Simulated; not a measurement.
# Ca2LaP3: what a guessed cell relaxes into, part 3 of 3

The task: take a trial cell of Ca2LaP3 to zero force and stress.

DFT PBE, scalar-relativistic, plane waves, PAW. The steps go on from the part before.

**4. Full relaxation**

The end of the coarse run is made exact in the group found at a tolerance of 0.06 Å and reduced to its primitive cell.

input.yaml reads:

```yaml
crystal:
  lattice:
    - [6.4527783067, 0.0, 0.0]
    - [-3.2263891533, 5.5882699386, 0.0]
    - [0.0, 0.0, 4.1068478954]
  atoms:
    - { symbol: Ca, position: [0.3333333333, 0.6666666667, 0.0] }
    - { symbol: Ca, position: [0.6666666667, 0.3333333333, 0.0] }
    - { symbol: La, position: [0.0, 0.0, 0.0] }
    - { symbol: P, position: [0.5, 0.0, 0.5] }
    - { symbol: P, position: [0.5, 0.5, 0.5] }
    - { symbol: P, position: [0.0, 0.5, 0.5] }
basis:
  ecutwfc: 420
kpoints:
  mp_grid: { grid: [6, 6, 10] }
hamiltonian:
  xc: pbe
scf:
  occupations: { method: gaussian, width: 0.1 }
output:
  forces: true
  stress: true
  eigenvalues: true
relax:
  adjacent_minimum: "off"
  f_tol: 0.01
  max_steps: 80
  cell: { stress_tol: 0.05 }
```

Started as:

```console
$ dft run input.yaml --threads 1 --pin off --max-ram 2048MiB --backend cpu --events-out ev --progress --plain --runs-dir out
```

The log of the run:

```text
Warning: RAYON_NUM_THREADS=1 ignored (pool sized by the plan → 1); use --threads N
Engine: dft, x86_64-unknown-linux-gnu
Pseudopotentials: kind: paw
Pseudopotential: Ca, paw, valence charge 10, recommended cutoff 420 eV (normal), Ca.paw
Pseudopotential: La, paw, valence charge 11, recommended cutoff 420 eV (normal), La.paw
Pseudopotential: P, paw, valence charge 5, recommended cutoff 420 eV (normal), P.paw
Functional definition: PBE
  parameter kappa = 0.804
  parameter beta = 0.06672455060314922
  exchange = pbe_x(kappa = kappa, mu = beta*pi^2/3)
  correlation = pbe_c(beta = beta)
Crystal: 6 atoms, lattice volume = 148.092 Å³
Basis set: ecut = 420 eV, 2905 PW (Γ), exchange–correlation on 90×90×60 points (8 copies of the dense FFT grid, shifted against one another)
Bands: 29, of which v1, the nominal top of the filled ones, is band 23 counted from 1 (22 counted from 0)
Symmetry: 24 space group operations
Space group: P6/mmm (ITA 191), of the structure as read, at distance tolerance 5.3e-5 Å
k-points: 42 of 360
Non-local potential: Ca, projectors of the file, l = 0: 3, l = 1: 2, l = 2: 2
Non-local potential: La, projectors of the file, l = 0: 3, l = 1: 2, l = 2: 2, l = 3: 3
Non-local potential: P, projectors of the file, l = 0: 2, l = 1: 2, l = 2: 2
PAW form: soft (Blöchl's): semilocal exchange-correlation on the pseudo side does not see the compensation charge
PAW one-centre angular grid: Ca, 110 points (default); XC on 64 Gauss nodes
PAW one-centre angular grid: La, 590 points (default); XC on 64 Gauss nodes
PAW one-centre angular grid: P, 110 points (default); XC on 64 Gauss nodes
Initial density: superposition of atomic densities (neutral atoms: chi_scale 0, normalization atom), corrected by the library's trained network
Initial wavefunctions: pseudopotential atomic-orbital guess
Functional: x = pbe(κ = 0.804, μ = 0.2195149727645171), c = pbe(β = 0.06672455060314922)
SCF iter   1: F=—  HF=-12153.774954 eV  |F-HF|=—  |Δ(HF+E_count)|=         —  Δρ=4.64e-3  dr2=9.84e-2  ethr=1.77e-3  ⟨swp⟩=7.2  Hψ=5575  notcnv=0
preconditioner: auto → Kerker (q_TF=auto, 2.245 Å⁻¹)  [metal: Δε(μ)=0.019 eV  Ē_g=4.954 eV  σ=0.100 eV  W_gap=0.11  n_scr=26 (ndim 8)  ℏωp=14.3 eV  f_vac=0.000  D(μ)=4.27/eV (n_scr^D=32)]
SCF iter   2: F=—  HF=-12153.761430 eV  |F-HF|=—  |Δ(HF+E_count)|=   1.35e-2  Δρ=1.67e-3  dr2=8.10e-3  ethr=2.14e-4  ⟨swp⟩=2.9  Hψ=1955  notcnv=0  defer=1
SCF iter   3: F=—  HF=-12153.761467 eV  |F-HF|=—  |Δ(HF+E_count)|=   3.71e-5  Δρ=9.30e-4  dr2=2.01e-3  ethr=1.76e-5  ⟨swp⟩=2.3  Hψ=1754  notcnv=0  defer=1
SCF iter   4: F=—  HF=-12153.761591 eV  |F-HF|=—  |Δ(HF+E_count)|=   1.24e-4  Δρ=2.68e-4  dr2=2.16e-4  ethr=4.37e-6  ⟨swp⟩=2.4  Hψ=1843  notcnv=0  defer=1
SCF iter   5: F=—  HF=-12153.761595 eV  |F-HF|=—  |Δ(HF+E_count)|=   3.99e-6  Δρ=1.87e-4  dr2=9.10e-5  ethr=4.69e-7  ⟨swp⟩=2.5  Hψ=2179  notcnv=0  defer=1
SCF iter   6: F=—  HF=-12153.761586 eV  |F-HF|=—  |Δ(HF+E_count)|=   9.40e-6  Δρ=4.75e-5  dr2=7.44e-6  ethr=1.98e-7  ⟨swp⟩=2.1  Hψ=1402  notcnv=0  defer=1
SCF iter   7: F=-12153.761585 eV  HF=-12153.761585 eV  |F-HF|=1.11e-8  |Δ(HF+E_count)|=   6.72e-7  Δρ=6.36e-6  dr2=8.10e-8  ethr=2.17e-10  ⟨swp⟩=8.2  Hψ=7577  notcnv=0
SCF 1 converged in 7 iterations: F = -12153.761585 eV  dr2 = 8.10e-8
relax step   1: F+E_penalty+E_count = -12153.76158513 eV  Δ(F+E_penalty+E_count) = +0.000e0 eV  max|allowed force component| = 7.517e-18 eV/Å  Δτ_max = 0.0000 Å  P = -0.116 GPa  Ω = 148.092 Å³  (7 SCF iters, dr2 threshold 1.00e-7 eV, accepted)
Crystal: 6 atoms, lattice volume = 147.079 Å³
Basis set: ecut = 420 eV, 2881 PW (Γ), exchange–correlation on 90×90×60 points (8 copies of the dense FFT grid, shifted against one another)
Initial density: handed on by an earlier stage of this run
Initial wavefunctions: those handed on with the density
iter 1 solved again at ethr=3.52e-5 eV; its pass at ethr=3.10e-3 eV (dr2=1.62e-2 eV) is discarded
SCF iter   1: F=—  HF=-12153.776397 eV  |F-HF|=—  |Δ(HF+E_count)|=         —  Δρ=2.15e-3  dr2=1.65e-2  ethr=3.52e-5  ⟨swp⟩=2.1  Hψ=7706  notcnv=0
preconditioner: auto → Kerker (q_TF=auto, 2.248 Å⁻¹)  [metal: Δε(μ)=0.008 eV  Ē_g=4.780 eV  σ=0.100 eV  W_gap=0.05  n_scr=26 (ndim 8)  ℏωp=14.4 eV  f_vac=0.000  D(μ)=5.01/eV (n_scr^D=44)]
SCF iter   2: F=—  HF=-12153.773944 eV  |F-HF|=—  |Δ(HF+E_count)|=   2.45e-3  Δρ=1.27e-3  dr2=5.52e-3  ethr=3.52e-5  ⟨swp⟩=1.8  Hψ=1287  notcnv=0
SCF iter   3: F=—  HF=-12153.772926 eV  |F-HF|=—  |Δ(HF+E_count)|=   1.02e-3  Δρ=4.88e-4  dr2=7.86e-4  ethr=1.20e-5  ⟨swp⟩=2.5  Hψ=1869  notcnv=0
SCF iter   4: F=—  HF=-12153.772803 eV  |F-HF|=—  |Δ(HF+E_count)|=   1.23e-4  Δρ=1.48e-4  dr2=4.76e-5  ethr=1.71e-6  ⟨swp⟩=2.1  Hψ=1707  notcnv=0
SCF iter   5: F=—  HF=-12153.772819 eV  |F-HF|=—  |Δ(HF+E_count)|=   1.56e-5  Δρ=3.82e-5  dr2=3.09e-6  ethr=1.03e-7  ⟨swp⟩=2.2  Hψ=1789  notcnv=0
SCF iter   6: F=-12153.772820 eV  HF=-12153.772820 eV  |F-HF|=1.27e-8  |Δ(HF+E_count)|=   1.02e-6  Δρ=9.73e-6  dr2=2.18e-7  ethr=1.30e-9  ⟨swp⟩=9.3  Hψ=6174  notcnv=0
SCF 2 converged in 6 iterations: F = -12153.772820 eV  dr2 = 2.18e-7
relax step   2: F+E_penalty+E_count = -12153.77281951 eV  Δ(F+E_penalty+E_count) = -1.123e-2 eV  max|allowed force component| = 7.710e-18 eV/Å  Δτ_max = 0.0000 Å  P = -0.334 GPa  Ω = 147.079 Å³  energy of the carried Pulay correction = +7.090e-5 eV  (6 SCF iters, dr2 threshold 6.00e-7 eV, accepted)
Crystal: 6 atoms, lattice volume = 146.079 Å³
Basis set: ecut = 420 eV, 2857 PW (Γ), exchange–correlation on 90×90×60 points (8 copies of the dense FFT grid, shifted against one another)
iter 1 solved again at ethr=1.45e-6 eV; its pass at ethr=3.10e-3 eV (dr2=6.69e-4 eV) is discarded
SCF iter   1: F=—  HF=-12153.774103 eV  |F-HF|=—  |Δ(HF+E_count)|=         —  Δρ=4.07e-4  dr2=8.06e-4  ethr=1.45e-6  ⟨swp⟩=2.5  Hψ=7521  notcnv=0
preconditioner: auto → Kerker (q_TF=auto, 2.250 Å⁻¹)  [metal: Δε(μ)=0.013 eV  Ē_g=4.858 eV  σ=0.100 eV  W_gap=0.07  n_scr=26 (ndim 8)  ℏωp=14.4 eV  f_vac=0.000  D(μ)=4.91/eV (n_scr^D=32)]
SCF iter   2: F=—  HF=-12153.773956 eV  |F-HF|=—  |Δ(HF+E_count)|=   1.47e-4  Δρ=2.03e-4  dr2=2.16e-4  ethr=1.45e-6  ⟨swp⟩=1.8  Hψ=1318  notcnv=0
SCF iter   3: F=—  HF=-12153.773913 eV  |F-HF|=—  |Δ(HF+E_count)|=   4.30e-5  Δρ=8.87e-5  dr2=3.69e-5  ethr=4.69e-7  ⟨swp⟩=2.0  Hψ=1548  notcnv=0
SCF iter   4: F=—  HF=-12153.773906 eV  |F-HF|=—  |Δ(HF+E_count)|=   7.07e-6  Δρ=3.57e-5  dr2=2.91e-6  ethr=8.02e-8  ⟨swp⟩=2.0  Hψ=1455  notcnv=0
SCF iter   5: F=-12153.773906 eV  HF=-12153.773906 eV  |F-HF|=3.88e-8  |Δ(HF+E_count)|=   1.74e-7  Δρ=1.19e-5  dr2=2.77e-7  ethr=1.08e-9  ⟨swp⟩=9.5  Hψ=6203  notcnv=0
SCF 3 converged in 5 iterations: F = -12153.773906 eV  dr2 = 2.77e-7
relax step   3: F+E_penalty+E_count = -12153.77390589 eV  Δ(F+E_penalty+E_count) = -1.086e-3 eV  max|allowed force component| = 2.756e-17 eV/Å  Δτ_max = 0.0000 Å  P = -0.012 GPa  Ω = 146.079 Å³  energy of the carried Pulay correction = +1.305e-4 eV  (5 SCF iters, dr2 threshold 4.99e-7 eV, accepted)
Initial wavefunctions: pseudopotential atomic-orbital guess (no wavefunctions were taken with the density)
iter 1 solved again at ethr=7.48e-7 eV; its pass at ethr=3.10e-3 eV (dr2=3.44e-4 eV) is discarded
SCF iter   1: F=—  HF=-12153.773810 eV  |F-HF|=—  |Δ(HF+E_count)|=         —  Δρ=1.90e-5  dr2=3.21e-7  ethr=7.48e-7  ⟨swp⟩=4.4  Hψ=9124  notcnv=0
eigensolver tolerance schedule: the retry pair's looser diagonalisation over-reported the residual by 1073.16 of it (diagonalisation noise at 0.35 of the residual, at the tolerance the schedule requests for it); recorded, not acted on — ethr = c·dr2/N_el stays at c = 1.0e-1
preconditioner: auto → Kerker (q_TF=auto, 2.250 Å⁻¹)  [metal: Δε(μ)=0.010 eV  Ē_g=4.839 eV  σ=0.100 eV  W_gap=0.06  n_scr=26 (ndim 8)  ℏωp=14.4 eV  f_vac=0.000  D(μ)=4.87/eV (n_scr^D=32)]
SCF iter   2: F=—  HF=-12153.773820 eV  |F-HF|=—  |Δ(HF+E_count)|=   1.07e-5  Δρ=1.08e-5  dr2=1.14e-7  ethr=6.97e-10  ⟨swp⟩=3.2  Hψ=2570  notcnv=0
SCF iter   3: F=—  HF=-12153.773821 eV  |F-HF|=—  |Δ(HF+E_count)|=   9.68e-8  Δρ=4.21e-6  dr2=3.78e-8  ethr=2.48e-10  ⟨swp⟩=2.5  Hψ=1628  notcnv=0
SCF iter   4: F=—  HF=-12153.773821 eV  |F-HF|=—  |Δ(HF+E_count)|=   7.84e-9  Δρ=9.76e-7  dr2=9.73e-10  ethr=8.21e-11  ⟨swp⟩=2.2  Hψ=1689  notcnv=0
SCF iter   5: F=—  HF=-12153.773821 eV  |F-HF|=—  |Δ(HF+E_count)|=  7.15e-10  Δρ=3.45e-7  dr2=2.01e-10  ethr=2.12e-12  ⟨swp⟩=2.5  Hψ=2151  notcnv=0
SCF iter   6: F=-12153.773821 eV  HF=-12153.773821 eV  |F-HF|=3.64e-12  |Δ(HF+E_count)|=  3.64e-12  Δρ=6.07e-8  dr2=7.98e-12  ethr=1.00e-12  ⟨swp⟩=6.4  Hψ=5378  notcnv=0
SCF 4 converged in 6 iterations: F = -12153.773821 eV  dr2 = 7.98e-12
relax step   4: F+E_penalty+E_count = -12153.77382051 eV  Δ(F+E_penalty+E_count) = +8.538e-5 eV  max|allowed force component| = 2.486e-17 eV/Å  Δτ_max = 0.0000 Å  P = -0.012 GPa  Ω = 146.079 Å³  stress off target by 1.93e-2 GPa  SCF on the basis re-selected at this cell (its energy is not comparable with the rows above)  (6 SCF iters)
basis re-selected at this cell: Δ(F+E_penalty+E_count) = +8.538e-5 eV, ΔP = -0.001 GPa vs the last step (what re-selecting the basis moved, of the pressure what is left beyond the Pulay correction that the steps carried, after the strain that the cell walked since its last selection, with what the two solves' SCF thresholds leave and, on support functions, any second-order correction that the steps lacked; it is no measure of the basis error at this ecutwfc). This SCF's stress stands 1.93e-2 GPa from its target on what of the cell is left free (relax.cell.stress_tol is 5.00e-2 GPa) and its largest allowed force component is 2.49e-17 eV/Å (relax.f_tol is 1.00e-2 eV/Å): within both
SCF converged after 6 iterations
Free energy (F): -12153.773821 eV
Harris-Foulkes:  -12153.773821 eV  (|F-HF|=3.64e-12)
Internal energy: -12153.749453 eV  (E = F + TS)
E sigma→0 (E₀):  -12153.761637 eV
Entropy (-TS):   -0.024368 eV (-4.061 meV/atom)
Fermi energy:    8.798395 eV
--- Per-component energies (eV) ---
  E_band       = -277.546659
  E_kinetic    = 957.056499
  E_local      = -2036.413707  (includes V_loc(G=0)·N_el)
  E_nonlocal   = 326.548796
  E_hartree    = 681.401204
  E_xc         = -597.026514
  E_vxc        = -670.765757  (∫ρ·V_xc dr)
  E_paw        = -8842.426915  (= ΣΔE_a)
  E_vpaw       = -216.774919  (= ΣTr[D̂ρ^β])
  E_aug_tail   = -0.000003  (compensation charges beyond the density's cutoff)
  E_ewald      = -2642.888813
  E_smearing   = -0.024368  (= −TS)
  E_closure    = 0.000000  (closes the sum)
  Σ components = -12153.773821   (vs F -12153.773821, Δ=0.00e0)
--- Forces (eV/Å), atoms counted from 1 ---
  atom   1  Ca     0.00000000    -0.00000000     0.00000000
  atom   2  Ca    -0.00000000     0.00000000     0.00000000
  atom   3  La    -0.00000000     0.00000000     0.00000000
  atom   4  P      0.00000000     0.00000000     0.00000000
  atom   5  P      0.00000000    -0.00000000     0.00000000
  atom   6  P      0.00000000     0.00000000     0.00000000
  max |Σ_I F_I| component: 4.63e-18 eV/Å
--- Stress (GPa, compression-positive) ---
       -0.009089      -0.000000       0.000000
       -0.000000      -0.009089       0.000000
        0.000000       0.000000      -0.019273
  P = ⅓ Tr σ = -0.0125 GPa (-0.125 kbar)
--- Band table (eV; the first three rows and the last of 42) ---
  k-point 0: bands = ["-31.1888", "-31.1688", "-25.2596", "-12.4287", "-12.4287", "-12.2950", "-12.2950", "-12.2725", "-12.2272", "-8.9264", "-8.9264", "-8.6771", "-2.3734", "-0.0889", "-0.0889", "3.8667", "5.5928", "5.5928", "7.2037", "7.2037", "7.2462", "8.1341", "8.1526", "9.1479", "9.3920", "9.3920", "9.4150", "9.5522", "9.5522"]
  k-point 1: bands = ["-31.1884", "-31.1685", "-25.2580", "-12.4265", "-12.4265", "-12.2941", "-12.2941", "-12.2846", "-12.2353", "-8.9235", "-8.9235", "-8.7038", "-2.3040", "-0.0959", "-0.0959", "3.9545", "5.5454", "5.5454", "6.6519", "7.0910", "7.0910", "8.3374", "8.6705", "9.1707", "9.3927", "9.3927", "9.4137", "9.5186", "9.5186"]
  k-point 2: bands = ["-31.1875", "-31.1677", "-25.2539", "-12.4210", "-12.4210", "-12.3162", "-12.2918", "-12.2918", "-12.2561", "-8.9158", "-8.9158", "-8.7725", "-2.1148", "-0.1146", "-0.1146", "4.1967", "5.4233", "5.4233", "5.7863", "6.8387", "6.8387", "8.8448", "9.2324", "9.3383", "9.4036", "9.4036", "9.4088", "9.4849", "9.4849"]
  k-point 41: bands = ["-31.1753", "-31.1753", "-25.2434", "-12.4195", "-12.3531", "-12.3531", "-12.3482", "-12.3482", "-12.2649", "-8.9448", "-8.8993", "-8.8993", "-1.0260", "-1.0260", "-0.2464", "5.4155", "5.4155", "6.0331", "6.0331", "6.4398", "6.5207", "8.1564", "8.1564", "8.2765", "8.6568", "9.3729", "9.3809", "9.3809", "9.4088"]
--- Relaxed structure (3 steps of the walk, 3 accepted, 1 SCFs on fresh bases) ---
  F+E_penalty+E_count = -12153.77382051 eV   max|allowed force component| = 2.486e-17 eV/Å   (the final SCF, on the basis selected at the relaxed cell)
  cell:  # Å, volume = 146.0789 Å³
    - [6.368233578534391, -2.8489358739591883e-11, 0.0]
    - [-3.1841167892425233, 5.515052056258112, 0.0]
    - [0.0, 0.0, 4.159288258647877]
  atoms:
    - { symbol: Ca, position: [0.33333333333333337, 0.6666666666666666, 0.0] }
    - { symbol: Ca, position: [0.6666666666666667, 0.33333333333333326, 0.0] }
    - { symbol: La, position: [4.4722838568361874e-36, 2.39331915796943e-37, 0.0] }
    - { symbol: P, position: [0.4999999999999999, -4.0389678347315804e-28, 0.4999999999999999] }
    - { symbol: P, position: [0.5, 0.49999999999999994, 0.4999999999999999] }
    - { symbol: P, position: [5.551115123125783e-17, 0.5, 0.4999999999999999] }
```

It took 23 s on 1 thread of INTEL XEON PLATINUM 8581C at 2.30GHz (Emerald Rapids), shared host; peak memory 0.56 GiB.

Relaxation path:

| step | energy from step 1 (eV/cell) | largest force component (eV/Å) | pressure (GPa) | volume (Å³) |
| --- | --- | --- | --- | --- |
| 1 | 0.0000 | 0.0000 | -0.12 | 148.09 |
| 2 | -0.0112 | 0.0000 | -0.33 | 147.08 |
| 3 | -0.0123 | 0.0000 | -0.01 | 146.08 |
| 4 | -0.0122 | 0.0000 | -0.01 | 146.08 |

Step 1 is the start. Step 4 repeats the geometry before it on a plane-wave basis chosen anew for that cell, so its energy need not be comparable with the rows above.

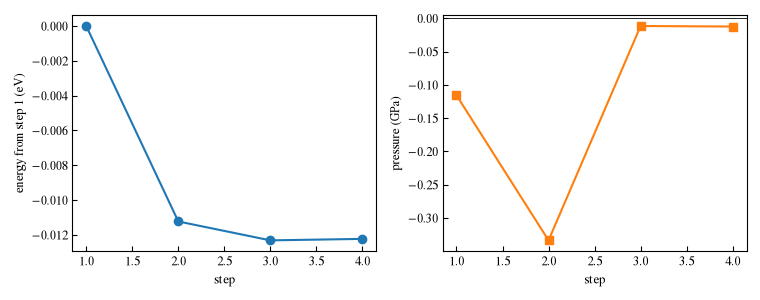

Energy and pressure along the relaxation.

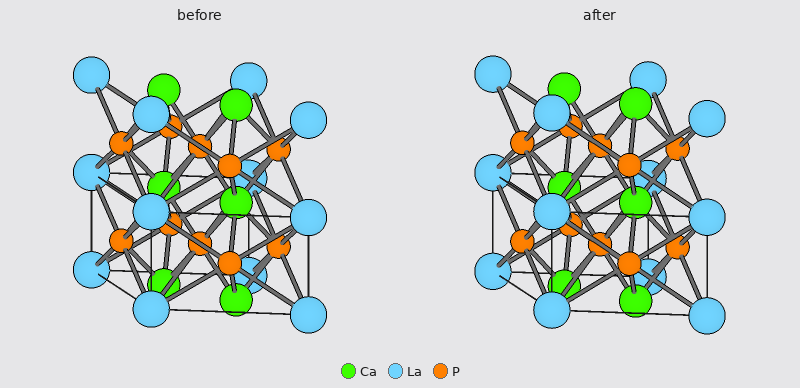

Before and after, at one scale.

|  | before | after | change |
| --- | --- | --- | --- |
| a (Å) | 6.453 | 6.368 | -1.3 % |
| b (Å) | 6.453 | 6.368 | -1.3 % |
| c (Å) | 4.107 | 4.159 | +1.3 % |
| volume (Å³/atom) | 24.68 | 24.35 | -1.4 % |
| shortest distance (Å) | 2.772 | 2.776 | +0.1 % |
| space group (0.01 Å) | P6/mmm | P6/mmm | same |

Forces and stress were held to the start's 24 operations: a distortion of lower symmetry was not tested.

**5. What came out**

This closing draws on all 3 parts. Changes of volume or cell count from the first structure of part 1.

| quantity | value |
| --- | --- |
| symmetry at the end (tolerance 0.05 Å) | space group P6/mmm (No. 191) |
| conventional cell | a = 6.368 Å, b = 6.368 Å, c = 4.159 Å, α = 90.00°, β = 90.00°, γ = 120.00° |
| volume | 24.35 Å³/atom |
| energy over the elements, black P | -0.49 eV/atom |
| gap on the mesh | none (metal) |

What this shows: The space group P6/mmm (No. 191) is kept, and the volume per atom grows by 7.5 % from the first guess. A negative formation energy is needed for stability but isn't enough; other structures and compounds were not set against it here. No finished test with a distortion of lower symmetry is shown, so the end may be a saddle point. Spin-orbit coupling is left out for La.
